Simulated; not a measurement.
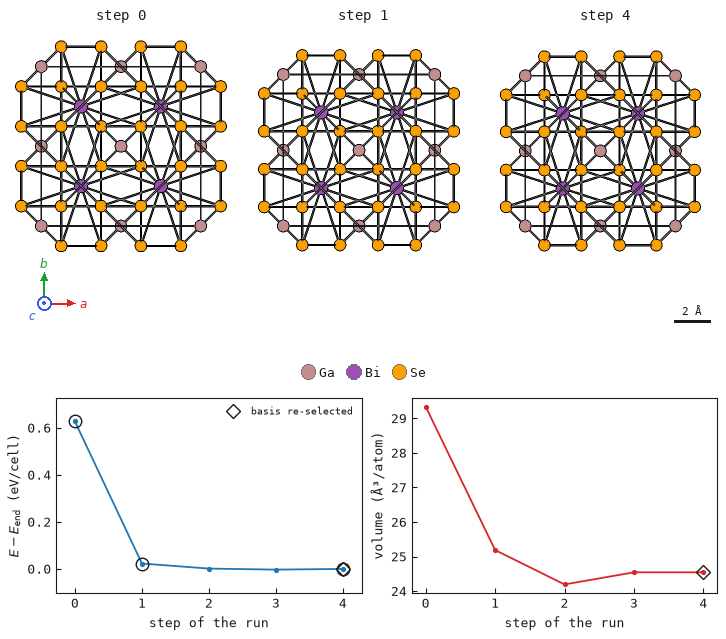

Frames of a relaxation of crystalline GaBiSe4 (a generated structure, set up in F-43m) (coarse preliminary run), marked on the history of the run. A ball-and-stick model of the conventional cell (4 times the calculation's cell), seen along the c axis. Lengths and directions refer to the drawn axes.

All numbers below come from an electronic-structure code, DFT PBE, scalar-relativistic, plane waves, PAW. Settings: plane-wave cutoff 420 eV; k-point mesh 4 × 4 × 4; occupations gaussian; smearing width 0.1 eV; no spin polarisation; cell and atoms relaxed; force threshold 0.04 eV/Å; at most 70 steps.

Q: What happens along the run?

A: After 3 accepted moves (4 points after the start) the energy has fallen by 0.627 eV per cell of the calculation. Largest force component: 0.047 eV/Å at the start, 0.0088 eV/Å at the end. Pressure: −5.78 GPa at the start and −0.05 GPa at the end. At 1 point the geometry stayed and the basis and grid were re-selected for the new cell (energy shift of 3.0 meV per cell of the calculation at most each time). The largest moves relative to the cell, 0.037 Å, are those of Se atoms. Bi and Ga stay in place. Cell: a = b = c 8.897 → 8.383 Å (−5.8 %). Volume −16.3 %. Some distances before and after: Se–Se 3.147 → 2.905 Å, Bi–Se 3.688 → 3.482 Å, Se–Se 3.144 → 3.022 Å. The space group stays F-43m (No. 216). Energy changes below include the shifts from bases selected anew. From step 0 to 1: volume −14.1 %, energy −0.604 eV per cell of the calculation. From step 1 to 4: Se atoms move most (0.03 Å), volume −2.6 %, energy −23.0 meV per cell of the calculation.

Run time: the PBE cell relaxation behind this (6 atoms in its input) took 57 s (wall time) on one thread of AMD EPYC (Zen 3), with a peak memory of 0.48 GiB. Command: `dft run input.yaml --threads 1 --pin off --max-ram 2560MiB --backend cpu --events-out ev --progress --plain --runs-dir out`. The host was shared, and the program was a development build.
